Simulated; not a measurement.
# The Zr2NOS MXene monolayer between two gates

How does the Zr2NOS MXene monolayer take up charge from its gate?

Main program and level: unnamed code; plane-wave DFT, PBEsol-D3(BJ), built-in PAW.

**1. The starting structure**

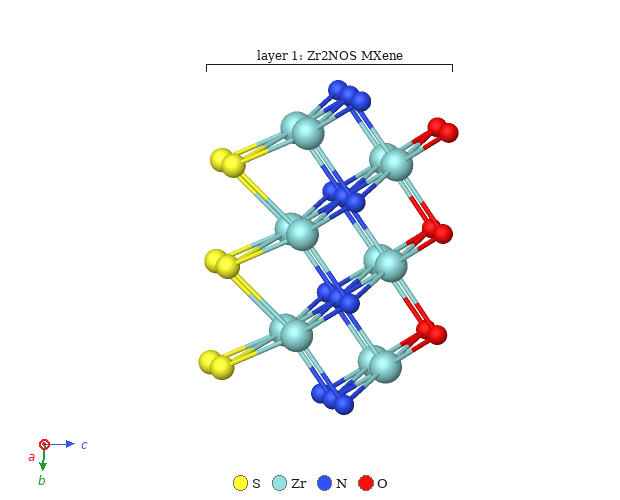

The cell as given, from the side, with the c axis across the page (sulfur yellow, zirconium light teal, nitrogen blue, oxygen red). 2×3×1 cells are drawn. Some periodic images of atoms are drawn too.

The cell holds 5 atoms: 1 S, 2 Zr, 1 N and 1 O. Its edges and angles: a = 3.217 Å, b = 3.217 Å, c = 42.237 Å, α = 90.0°, β = 90.0°, γ = 120.0°. Vacuum lies along c.

**2. Relaxing the slab**

The starting cell is a guess, so the in-plane lattice and the atoms are relaxed first, with the slab cut off from its images along the normal.

input.yaml reads:

```yaml
crystal:
  lattice:
    - [3.2175, 0.0, 0.0]
    - [-1.60875, 2.7864367367, 0.0]
    - [0.0, 0.0, 42.2365260438]
  atoms:
    - { symbol: S, position: [0.3333333333, 0.6666666667, 0.4332742703] }
    - { symbol: Zr, position: [0.6666666667, 0.3333333333, 0.4771861427], spin: 1.0 }
    - { symbol: "N", position: [0.0, 0.0, 0.5072440073] }
    - { symbol: Zr, position: [0.3333333333, 0.6666666667, 0.5373018718], spin: 1.0 }
    - { symbol: O, position: [0.6666666667, 0.3333333333, 0.5667257297] }
  periodic: [true, true, false]
magnetization:
  spin_polarized: true
kpoints:
  mp_grid: { grid: [12, 12, 1] }
hamiltonian:
  xc: pbesol
  dispersion: d3bj
scf:
  occupations: { method: fermi_dirac, width: 0.05 }
  convergence: { dr2_threshold: 1.0e-09 }
relax:
  f_tol: 0.004
  max_steps: 90
  cell: {}
output:
  write_potential: true
  write_density: true
  volumetric_format: npy
```

Run with:

```sh
dft run input.yaml --threads 4 --pin off --max-ram 12288MiB --backend cpu --events-out ev --progress --plain --runs-dir out
```

Numbers of over 12 decimals in the logs are rounded to 6 here.

Output:

```text
Warning: relax.cell: scf.convergence.dr2_threshold = 1e-9 eV is looser than the 2.04498185763e-10 eV advised for a relaxation that steers and ends on the stress (1e-10 eV for each atom of the cell: 5, times the square of relax.cell.stress_2d_tol = 0.05 N/m over 15.6 Å (the atoms' height at the walk's start and 5 Å past either face), 3.198e-2 GPa, over a crystal's default 0.05). What an SCF threshold leaves in a stress goes as its square root, and in the free energy as the threshold itself, and one threshold admits the most on a small cell: [figures from the program's tests cut] Set scf.convergence.dr2_threshold to 2.04498185763e-10 eV or tighter. [rest of the remark cut]
Engine: dft, x86_64-unknown-linux-gnu
Pseudopotentials: kind: paw
Pseudopotential: S, paw, valence charge 6, recommended cutoff 420 eV (normal), S.paw
Pseudopotential: Zr, paw, valence charge 12, recommended cutoff 420 eV (normal), Zr.paw
Pseudopotential: N, paw, valence charge 5, recommended cutoff 420 eV (normal), N.paw
Pseudopotential: O, paw, valence charge 6, recommended cutoff 420 eV (normal), O.paw
Functional definition: PBEsol
  exchange = pbesol_x
  correlation = pbesol_c
Crystal: 5 atoms, lattice volume = 378.666 Å³
Basis set: ecut = 420 eV, 7521 PW (Γ), exchange–correlation on 48×48×576 points (8 copies of the dense FFT grid, shifted against one another)
Bands: 27, of which v1, the nominal top of the filled ones, is band 21 counted from 1 (20 counted from 0)
Symmetry: 6 space group operations
Space group: P3m1 (ITA 156), of the structure as read, at distance tolerance 7.2e-5 Å
Magnetic group: BNS 156.49 (UNI 1279), of the structure as read, at distance tolerance 7.2e-5 Å
k-points: 19 of 144 (time reversal used)
Non-local potential: S, projectors of the file, l = 0: 2, l = 1: 2, l = 2: 2
Non-local potential: Zr, projectors of the file, l = 0: 3, l = 1: 2, l = 2: 2, l = 3: 2
Non-local potential: N, projectors of the file, l = 0: 2, l = 1: 2, l = 2: 1
Non-local potential: O, projectors of the file, l = 0: 2, l = 1: 2, l = 2: 1
PAW form: soft (Blöchl's): semilocal exchange-correlation on the pseudo side does not see the compensation charge
PAW frozen core: S, regenerated for the run's functional, and the local potential with it (the file was generated under x = pbe(κ = 0.804, μ = 0.219515), c = pbe(β = 0.066725))
PAW frozen core: Zr, regenerated for the run's functional, and the local potential with it (the file was generated under x = pbe(κ = 0.804, μ = 0.219515), c = pbe(β = 0.066725))
PAW frozen core: N, regenerated for the run's functional, and the local potential with it (the file was generated under x = pbe(κ = 0.804, μ = 0.219515), c = pbe(β = 0.066725))
PAW frozen core: O, regenerated for the run's functional, and the local potential with it (the file was generated under x = pbe(κ = 0.804, μ = 0.219515), c = pbe(β = 0.066725))
PAW one-centre angular grid: S, 110 points (default); XC on 64 Gauss nodes
PAW one-centre angular grid: Zr, 590 points (default); XC on 64 Gauss nodes
PAW one-centre angular grid: N, 110 points (default); XC on 64 Gauss nodes
PAW one-centre angular grid: O, 110 points (default); XC on 64 Gauss nodes
Initial density: superposition of atomic densities (neutral atoms: chi_scale 0, normalization atom)
Starting moments: Σ|m| = 2 μB on 2 of 5 sites
Initial wavefunctions: pseudopotential atomic-orbital guess
Functional: x = pbesol(κ = 0.804, μ = 0.123457), c = pbesol(β = 0.046)
SCF iter   1: F=—  HF=-10093.108973 eV  |F-HF|=—  |Δ(HF+E_count)|=         —  Δρ=2.80e-2 (↑2.80e-2 ↓2.64e-2)  dr2=1.81e1  dr2_m=1.67e-1  M=0.626 μB ∫|m|=0.733 μB  β_m=0.30  ethr=3.10e-3  ⟨swp⟩=13.8  Hψ=8034  notcnv=0
Mixer restart at iter 1: flushing history
preconditioner: auto → LDOS  [metal: Δε(μ)=0.060 eV  Ē_g=10.390 eV  σ=0.050 eV  W_gap=0.29  n_scr=24 (ndim 8)  ℏωp=9.5 eV  f_vac=0.778  D(μ)=2.36/eV (n_scr^D=14)]
spin=Collinear: LDOS preconditioning applied to the charge; magnetization (m = ρ↑ − ρ↓) channel mixes plain (no charge-response kernel on spin).
SCF iter   2: F=—  HF=-10090.547999 eV  |F-HF|=—  |Δ(HF+E_count)|=    2.56e0  Δρ=1.46e-2 (↑1.46e-2 ↓1.29e-2)  dr2=5.24e0  dr2_m=9.60e-2  M=0.491 μB ∫|m|=0.612 μB  β_m=0.45  ethr=3.10e-3  ⟨swp⟩=3.7  Hψ=2389  notcnv=0  defer=46
SCF iter   3: F=—  HF=-10089.782574 eV  |F-HF|=—  |Δ(HF+E_count)|=   7.65e-1  Δρ=4.60e-3 (↑4.60e-3 ↓4.01e-3)  dr2=1.38e-1  dr2_m=1.83e-2  M=0.305 μB ∫|m|=0.391 μB  β_m=0.59  ethr=3.10e-3  ⟨swp⟩=3.6  Hψ=2616  notcnv=0  defer=46
SCF iter   4: F=—  HF=-10089.857437 eV  |F-HF|=—  |Δ(HF+E_count)|=         —  Δρ=1.88e-3 (↑1.88e-3 ↓1.51e-3)  dr2=8.27e-3  dr2_m=7.55e-3  M=0.086 μB ∫|m|=0.133 μB  β_m=0.59  ethr=3.37e-4  ⟨swp⟩=3.7  Hψ=2465  notcnv=0  defer=43
SCF iter   5: F=—  HF=-10089.860634 eV  |F-HF|=—  |Δ(HF+E_count)|=   3.20e-3  Δρ=7.54e-4 (↑7.54e-4 ↓7.53e-4)  dr2=1.90e-3  dr2_m=1.73e-3  M=0.047 μB ∫|m|=0.076 μB  β_m=0.79  ethr=2.02e-5  ⟨swp⟩=3.4  Hψ=2315  notcnv=0  defer=43
SCF iter   6: F=—  HF=-10089.862533 eV  |F-HF|=—  |Δ(HF+E_count)|=   1.90e-3  Δρ=2.06e-4 (↑1.97e-4 ↓2.06e-4)  dr2=4.10e-4  dr2_m=1.20e-4  M=0.013 μB ∫|m|=0.022 μB  β_m=0.79  ethr=4.64e-6  ⟨swp⟩=3.6  Hψ=2325  notcnv=0  defer=43
SCF iter   7: F=—  HF=-10089.862630 eV  |F-HF|=—  |Δ(HF+E_count)|=   9.64e-5  Δρ=6.14e-5 (↑5.33e-5 ↓6.14e-5)  dr2=1.95e-5  dr2_m=9.45e-6  M=0.003 μB ∫|m|=0.006 μB  β_m=0.83  ethr=1.00e-6  ⟨swp⟩=3.3  Hψ=2146  notcnv=0  defer=43
SCF iter   8: F=—  HF=-10089.862644 eV  |F-HF|=—  |Δ(HF+E_count)|=   1.46e-5  Δρ=1.94e-5 (↑1.94e-5 ↓1.61e-5)  dr2=5.39e-6  dr2_m=4.15e-7  M=0.000 μB ∫|m|=0.001 μB  β_m=0.76  ethr=4.75e-8  ⟨swp⟩=3.6  Hψ=2504  notcnv=0  defer=43
SCF iter   9: F=—  HF=-10089.862645 eV  |F-HF|=—  |Δ(HF+E_count)|=   1.43e-7  Δρ=4.83e-6 (↑4.73e-6 ↓4.83e-6)  dr2=1.30e-7  dr2_m=5.69e-8  M=0.000 μB ∫|m|=0.000 μB  β_m=0.81  ethr=1.31e-8  ⟨swp⟩=3.5  Hψ=2168  notcnv=0  defer=43
SCF iter  10: F=—  HF=-10089.862645 eV  |F-HF|=—  |Δ(HF+E_count)|=   3.63e-7  Δρ=1.67e-6 (↑1.67e-6 ↓1.24e-6)  dr2=3.21e-8  dr2_m=4.68e-9  M=0.000 μB ∫|m|=0.000 μB  β_m=0.78  ethr=3.17e-10  ⟨swp⟩=3.3  Hψ=2403  notcnv=0  defer=43
SCF iter  11: F=—  HF=-10089.862645 eV  |F-HF|=—  |Δ(HF+E_count)|=   7.64e-8  Δρ=5.13e-7 (↑4.22e-7 ↓5.13e-7)  dr2=1.84e-9  dr2_m=5.25e-10  M=0.000 μB ∫|m|=0.000 μB  β_m=0.84  ethr=7.84e-11  ⟨swp⟩=3.2  Hψ=2125  notcnv=0  defer=43
SCF iter  12: F=—  HF=-10089.862645 eV  |F-HF|=—  |Δ(HF+E_count)|=   1.37e-8  Δρ=1.87e-7 (↑1.87e-7 ↓8.72e-8)  dr2=2.08e-10  dr2_m=2.81e-11  M=0.000 μB ∫|m|=0.000 μB  β_m=0.80  ethr=4.50e-12  ⟨swp⟩=3.7  Hψ=2410  notcnv=0  defer=43
[...]
relax step   7: F+E_penalty+E_count = -10090.71863913 eV  Δ(F+E_penalty+E_count) = -2.704e-5 eV  max|allowed force component| = 6.675e-4 eV/Å  Δτ_max = 0.0014 Å  P = +0.002 N/m  Ω = 393.520 Å³  energy of the carried Pulay correction = -5.353e-3 eV  fix = [c, alpha, beta]  reactions: c +0.000 N/m  (6 SCF iters, accepted)
[...]
relax step   8: F+E_penalty+E_count = -10090.72555683 eV  Δ(F+E_penalty+E_count) = -6.918e-3 eV  max|allowed force component| = 2.444e-3 eV/Å  Δτ_max = 0.0000 Å  P = +0.142 N/m  Ω = 393.520 Å³  fix = [c, alpha, beta]  reactions: c +0.000 N/m  stress off target by 1.42e-1 N/m on what of the cell is left free  SCF on the basis re-selected at this cell (its energy is not comparable with the rows above)  (6 SCF iters)
[...]
relax step   9: F+E_penalty+E_count = -10090.72546557 eV  Δ(F+E_penalty+E_count) = +9.126e-5 eV  max|allowed force component| = 9.834e-4 eV/Å  Δτ_max = 0.0011 Å  P = +0.003 N/m  Ω = 393.889 Å³  energy of the carried Pulay correction = -1.313e-4 eV  fix = [c, alpha, beta]  reactions: c +0.000 N/m  (7 SCF iters, accepted)
iter 1 solved again at ethr=1.22e-7 eV; its pass at ethr=3.10e-3 eV (dr2=5.01e-5 eV) is discarded
SCF iter   1: F=—  HF=-10090.725453 eV  |F-HF|=—  |Δ(HF+E_count)|=         —  Δρ=4.20e-6 (↑4.19e-6 ↓4.20e-6)  dr2=8.98e-9  dr2_m=7.35e-12  M=-0.000 μB ∫|m|=0.000 μB  β_m=0.65  ethr=1.22e-7  ⟨swp⟩=6.6  Hψ=13374  notcnv=0
eigensolver tolerance schedule: the retry pair's looser diagonalisation over-reported the residual by 5576.47 of it (diagonalisation noise at 0.28 of the residual, at the tolerance the schedule requests for it); recorded, not acted on — ethr = c·dr2/N_el stays at c = 1.0e-1
preconditioner: auto → LDOS  [metal: Δε(μ)=0.033 eV  Ē_g=9.495 eV  σ=0.050 eV  W_gap=0.16  n_scr=22 (ndim 8)  ℏωp=9.4 eV  f_vac=0.796  D(μ)=2.30/eV (n_scr^D=12)]
spin=Collinear: LDOS preconditioning applied to the charge; magnetization (m = ρ↑ − ρ↓) channel mixes plain (no charge-response kernel on spin).
SCF iter   2: F=—  HF=-10090.725551 eV  |F-HF|=—  |Δ(HF+E_count)|=   9.76e-5  Δρ=1.49e-6 (↑1.49e-6 ↓1.48e-6)  dr2=3.09e-9  dr2_m=2.59e-12  M=-0.000 μB ∫|m|=0.000 μB  β_m=0.54  ethr=2.19e-11  ⟨swp⟩=6.1  Hψ=4153  notcnv=0
SCF iter   3: F=—  HF=-10090.725571 eV  |F-HF|=—  |Δ(HF+E_count)|=   1.99e-5  Δρ=6.98e-7 (↑6.98e-7 ↓6.97e-7)  dr2=4.11e-10  dr2_m=1.23e-12  M=-0.000 μB ∫|m|=0.000 μB  β_m=0.61  ethr=7.54e-12  ⟨swp⟩=4.0  Hψ=1955  notcnv=0
SCF iter   4: F=-10090.725582 eV  HF=-10090.725580 eV  |F-HF|=2.06e-6  |Δ(HF+E_count)|=   9.25e-6  Δρ=2.01e-7 (↑2.00e-7 ↓2.01e-7)  dr2=6.33e-11  dr2_m=3.35e-13  M=-0.000 μB ∫|m|=0.000 μB  ethr=1.00e-12  ⟨swp⟩=13.7  Hψ=8887  notcnv=0
the starting moments were not kept: the SCF closed with an absolute magnetisation of 1.7e-6 μB, where they sum to 2 μB in size (2 sites). That is at most 0.1 of that sum. Measured as dr2_m measures the in/out step, that magnetisation stands 2.4e-13 eV from none, at or under the dr2_threshold of 1.0e-9 eV: it is no larger than a step whose dr2_m would equal this threshold.
SCF 10 converged in 4 iterations: F = -10090.725582 eV  dr2 = 6.33e-11
relax step  10: F+E_penalty+E_count = -10090.72558223 eV  Δ(F+E_penalty+E_count) = -1.167e-4 eV  max|allowed force component| = 9.415e-4 eV/Å  Δτ_max = 0.0000 Å  P = +0.004 N/m  Ω = 393.889 Å³  fix = [c, alpha, beta]  reactions: c +0.000 N/m  stress off target by 4.12e-3 N/m on what of the cell is left free  SCF on the basis re-selected at this cell (its energy is not comparable with the rows above)  (4 SCF iters)
basis re-selected at this cell: Δ(F+E_penalty+E_count) = -1.167e-4 eV, ΔP = +0.001 N/m vs the last step (what re-selecting the basis moved, of the pressure what is left beyond the Pulay correction that the steps carried, after the strain that the cell walked since its last selection, with what the two solves' SCF thresholds leave and, on support functions, any second-order correction that the steps lacked; it is no m [...]
WARN: The output density's exchange-correlation potential varies sharply where the density is thin. Do not read a vacuum level from v_tot or v_xc, or from such a field of the output density. On a cell that repeats whose density bears no net charge and no dipole along the vacuum's axis use v_es (v_loc + v_h of the components); under efield.dipole_correction with no amplitude use v_es + v_field, which holds any externa [...]
SCF converged after 4 iterations
Magnetization: -0.0000 μB (20.5000 up, 20.5000 down)
Absolute magnetization: 0.0000 μB (∫|ρ↑−ρ↓|, with the PAW one-centre terms)
Spin contamination: 0.0000 ħ² per cell (⟨S²⟩ above its minimum at these occupations)
Per-site moments (μB) at R_I (Å): [(-1.7407875839321026e-8, 1.025000), (-2.5898093033899767e-7, 0.959186), (2.511847813938422e-7, 0.944793), (-1.9252661824455462e-7, 0.872431), (-3.19571676809724e-8, 0.872431)]
Free energy (F): -10090.725582 eV
Harris-Foulkes:  -10090.725580 eV  (|F-HF|=2.06e-6)
Internal energy: -10090.708605 eV  (E = F + TS)
E sigma→0 (E₀):  -10090.717094 eV
Entropy (-TS):   -0.016977 eV (-3.395 meV/atom)
Fermi energy:    -5.186424 eV
--- Per-component energies (eV) ---
  E_band       = -909.003400
  E_kinetic    = 1085.297133
  E_local      = -140197.894730  (includes V_loc(G=0)·N_el)
  E_nonlocal   = 280.811292
  E_hartree    = 69393.359751
  E_xc         = -553.907606
  E_vxc        = -643.390601  (∫ρ·V_xc dr)
  E_paw        = -6657.398919  (= ΣΔE_a)
  E_vpaw       = -220.549405  (= ΣTr[D̂ρ^β])
  E_aug_tail   = 0.002590  (compensation charges beyond the density's cutoff)
  E_ewald      = 66559.749920
  E_disp       = -1.184812  (pairwise vdW)
  E_core_change = 0.456777  (= ΣΔE_core)
  E_smearing   = -0.016977  (= −TS)
  E_closure    = -0.000000  (closes the sum)
  Σ components = -10090.725582   (vs F -10090.725582, Δ=0.00e0)
--- Forces (eV/Å), atoms counted from 1 ---
  atom   1  S      0.00000000     0.00000000     0.00004417
  atom   2  Zr     0.00000000    -0.00000000     0.00073887
  atom   3  N      0.00000000    -0.00000000    -0.00037251
  atom   4  Zr    -0.00000000    -0.00000000    -0.00094215
  atom   5  O      0.00000000    -0.00000000     0.00052836
  max |Σ_I F_I| component: 3.27e-6 eV/Å
--- 2D stress c σ (N/m, compression-positive) ---
        0.004118      -0.000000      -0.000000
       -0.000000       0.004118       0.000000
       -0.000000       0.000000       0.000000
  P = ½ c Tr σ = 0.0041 N/m
--- Band table (eV; the first three rows and the last of 38) ---
  k-point 0 ↑: bands = [... 17 lower, -7.7792, -6.0495, -6.0495, -4.6471, -4.6471, -4.5474, -2.9461, -2.9032, ... 2 higher]
  k-point 1 ↑: bands = [... 17 lower, -7.7766, -6.4157, -6.2225, -4.8252, -4.3678, -4.2573, -3.1677, -2.8434, ... 2 higher]
  k-point 2 ↑: bands = [... 17 lower, -8.2517, -6.8877, -6.4660, -5.2263, -3.8822, -3.8495, -3.1392, -2.5378, ... 2 higher]
  k-point 18 ↓: bands = [... 17 lower, -9.3854, -8.2592, -7.9094, -4.0307, -3.8774, -3.0656, -2.3481, -2.0386, ... 2 higher]
  the weakly bound empty levels are not read free of the cell's end (no_gap_told)
--- Relaxed structure (8 steps of the walk, 7 accepted, 2 SCFs on fresh bases) ---
  F+E_penalty+E_count = -10090.72558223 eV   max|allowed force component| = 9.415e-4 eV/Å   (the final SCF, on the basis selected at the relaxed cell)
  cell:  # Å, volume = 393.8892 Å³
    - [3.281539, 0, 0]
    - [-1.640770, 2.841897, 0]
    - [0, 0, 42.2365260438]
  atoms:
    - { symbol: S, position: [0.333333, 0.666667, 0.438102] }
    - { symbol: Zr, position: [0.666667, 0.333333, 0.476168] }
    - { symbol: N, position: [1.63835908009977e-18, 0, 0.508087] }
    - { symbol: Zr, position: [0.333333, 0.666667, 0.538559] }
    - { symbol: O, position: [0.666667, 0.333333, 0.560816] }
```

Elapsed: 3.9 min, on 4 threads of Intel Xeon Platinum 8259CL at 2.50GHz (Skylake/Cascade Lake), shared host; peak memory 0.99 GiB; 13 min of CPU time.

The steps of the relaxation:

```tsv
step	energy less that of the first step (eV)	largest force component (eV/Å)	volume (Å³)
1	0.0000	4.1858	378.67
2	-0.7569	1.6766	382.85
3	-0.7102	1.1710	407.02
4	-0.8534	0.2383	393.71
5	-0.8557	0.0744	393.77
6	-0.8560	0.0204	393.54
7	-0.8560	0.0007	393.52
8*	-0.8629	0.0024	393.52
9	-0.8628	0.0010	393.89
10*	-0.8629	0.0009	393.89
```

Relaxation steps marked * repeat the geometry before them on a plane-wave basis chosen anew for their cell, so energy and pressure can jump there. Relaxation step 3 was tried and not accepted.

The run keeps the 6 symmetry operations that it works with, so distortions that break them were not tested.

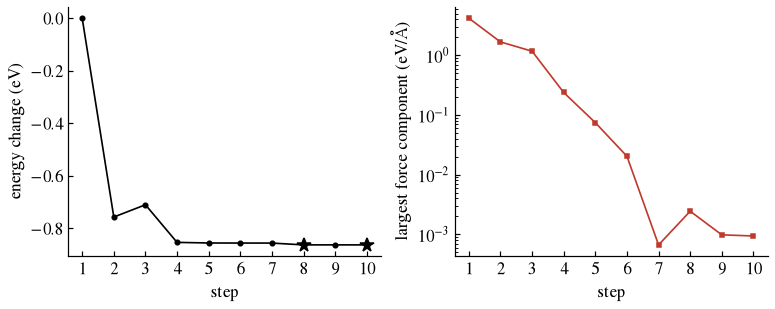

Energy and largest force along the relaxation. Stars mark steps on a basis chosen anew.

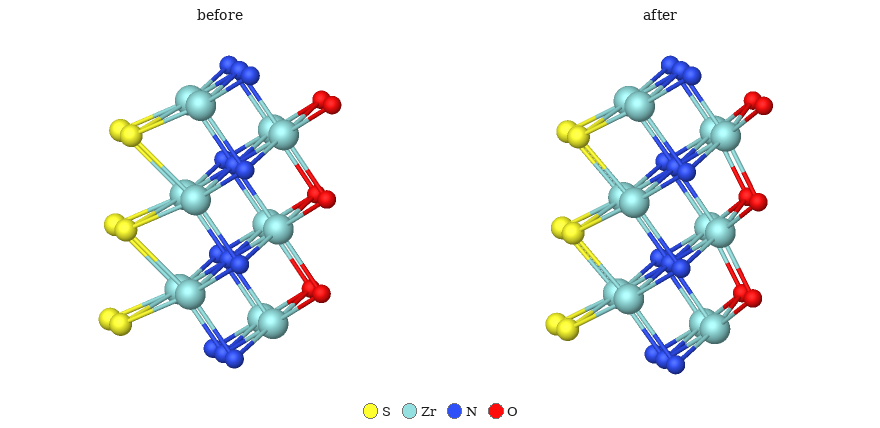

The structure before and after the relaxation, drawn at the same scale.

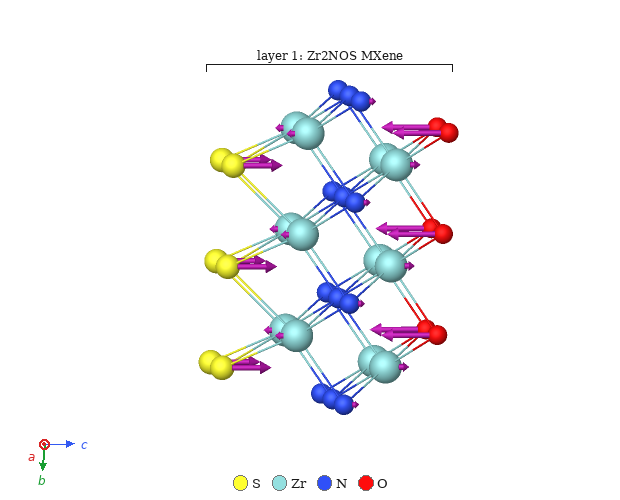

Displacements in the relaxation, exaggerated, measured against the changing cell; the longest in the cell stands for 0.25 Å. 2×3×1 cells are drawn. Some periodic images of atoms are drawn too.

```tsv
cell as run	before	after	change
a (Å)	3.217	3.282	+2.0 %
b (Å)	3.217	3.282	+2.0 %
```

The atoms that moved most (Å, along periodic axes as changes of fractional coordinates times the final cell, across vacuum about the mean position):

```tsv
atom	dx	dy	dz	length
O5	0.000	0.000	-0.250	0.250
S1	0.000	0.000	0.204	0.204
Zr4	0.000	0.000	0.053	0.053
Zr2	0.000	0.000	-0.043	0.043
N3	0.000	0.000	0.036	0.036
```

The relaxed structure:

```cif
data_structure
_symmetry_space_group_name_H-M 'P 1'
_symmetry_Int_Tables_number 1
_cell_length_a 3.2815
_cell_length_b 3.2815
_cell_length_c 42.2365
_cell_angle_alpha 90.000
_cell_angle_beta 90.000
_cell_angle_gamma 120.000
_cell_volume 393.89
loop_
_atom_site_label
_atom_site_type_symbol
_atom_site_fract_x
_atom_site_fract_y
_atom_site_fract_z
_atom_site_occupancy
S1 S 0.33333 0.66667 0.43810 1
Zr2 Zr 0.66667 0.33333 0.47617 1
N3 N 0.00000 0.00000 0.50809 1
Zr4 Zr 0.33333 0.66667 0.53856 1
O5 O 0.66667 0.33333 0.56082 1
```

This step gave:

* energy at zero smearing: -10090.7171 eV

The lattice constant a goes from 3.217 to 3.282 Å.

(Continued in part 2 of 3.)

[Logs are printed without paths, hosts, clocks, repeated set-up lines and the standing remarks that a program may print on its own settings, such as how far it seeks lower states.]

[Hosts, paths, dates, database ids (printed as entryN), source tags and the programs' standing remarks are cut or masked in the printed files.]

[Maps of the electrostatic potential energy from the program leave out the sawtooth potential of an applied field or a dipole correction, so their vacuum need not be flat; planar profiles and work functions include it.]
